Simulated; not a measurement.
# FGeH6NOSi (SMILES O[SiH](F)[NH][GeH3]): what the fields show

Input

```
crystal:
  periodic: [false, false, false]
  atoms:
    - {symbol: O, position_ang: [0.501572, 0.843105, 1.802263]}
    - {symbol: Si, position_ang: [0.428087, -0.682477, 1.230471]}
    - {symbol: F, position_ang: [-0.429992, -1.642008, 2.175650]}
    - {symbol: N, position_ang: [-0.321788, -0.693968, -0.292768]}
    - {symbol: Ge, position_ang: [-0.220851, 0.611515, -1.592772]}
    - {symbol: H, position_ang: [-0.311527, 1.350293, 1.840289]}
    - {symbol: H, position_ang: [1.815455, -1.175070, 1.284678]}
    - {symbol: H, position_ang: [-0.784681, -1.541201, -0.584786]}
    - {symbol: H, position_ang: [-1.002348, 1.858318, -1.140444]}
    - {symbol: H, position_ang: [-0.854347, 0.017805, -2.858729]}
    - {symbol: H, position_ang: [1.245919, 0.996688, -1.843151]}
basis:
  gaussian: {orbitals: def2-TZVPP}
hamiltonian: {xc: pbe0, dispersion: d4}
output: {orbitals: {seedname: orbitals}}
```

Launched as:

```sh
dft run in.yaml --threads 2 --pin off --events-out ev --progress --plain --max-ram 31744MiB --backend cpu
```

Geometry: PBE0-D4/def2-TZVP.

All numbers below come from RKS PBE0-D4/def2-TZVPP.

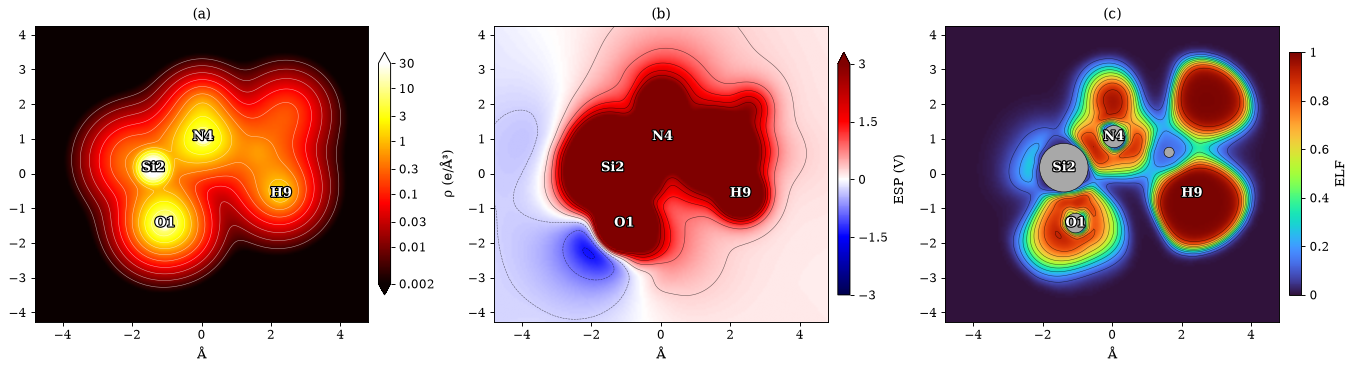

Figure 1. (a) electron density; (b) electrostatic potential; (c) electron localisation function on the plane of atoms O1, Si2 and N4. Grey discs cover the atomic cores in the ELF map.

> Describe what can be read from this map.

- The section cuts through O, Si, N and H sites.
- Si–O (1.63 Å): ρ is about 1.2 e/Å³ halfway; the ELF peaks at about 0.85 between the atoms: a polar covalent bond.
- Si–N (1.70 Å): ρ is about 1.2 e/Å³ halfway; the ELF peaks at about 0.90 between the atoms (a shared but strongly polarised pair).
- The ELF also peaks beside O1, away from the bonds: lone-pair regions.
- In this plane, outside the dense part of the molecule, the potential is most negative (−1.4 V) near O1.

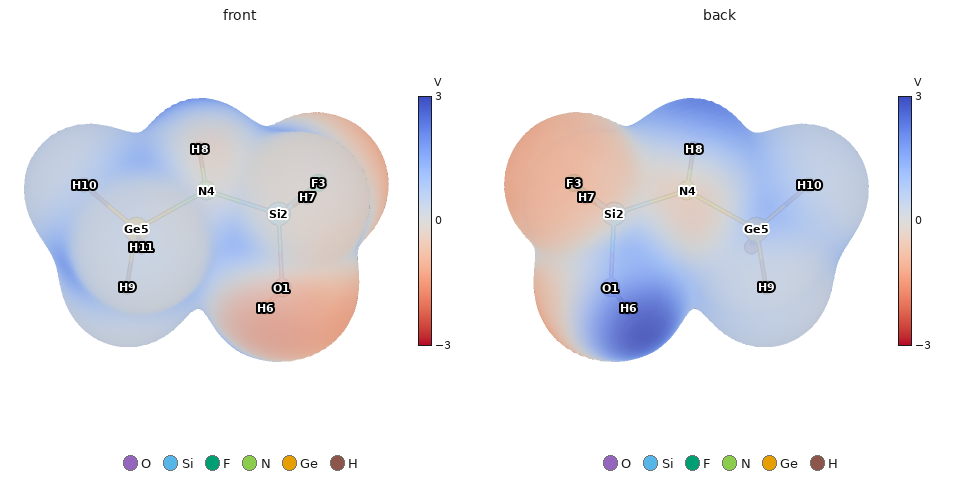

Figure 2. The electrostatic potential painted on the density surface at 0.002 e/bohr³, seen from the front and from behind; the colour scale runs from red (negative) to blue (positive).

> Where is the surface potential most negative and most positive?

The most negative region (about −1.3 V, or −30 kcal/mol for a unit charge) lies over O1, the most positive (about +2.7 V, or +62 kcal/mol for a unit charge) over H6. O1 is a likely acceptor of a hydrogen bond.

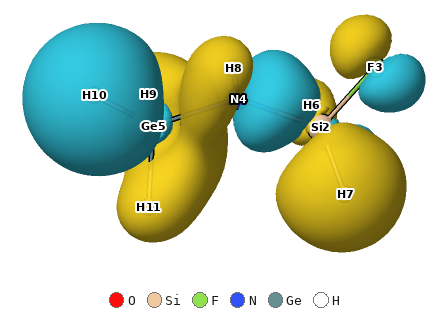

Figure 3. The HOMO−1 at ±0.06 Å⁻³ᐟ² (yellow and cyan are the two phases), seen from one side.

> Describe this orbital and give its energy.

Its weight (Hirshfeld) is mainly on Ge5 (about 25 %), H10 (about 25 %), N4 (about 15 %), Si2 (about 10 %) and H7 (about 10 %). Its energy is −9.64 eV.

Timing: the PBE0-D4/def2-TZVPP single point behind this (11 atoms in its input) took 6 s of wall time on 2 threads of AMD EPYC 7R13. The host was shared, and the program was a development build.
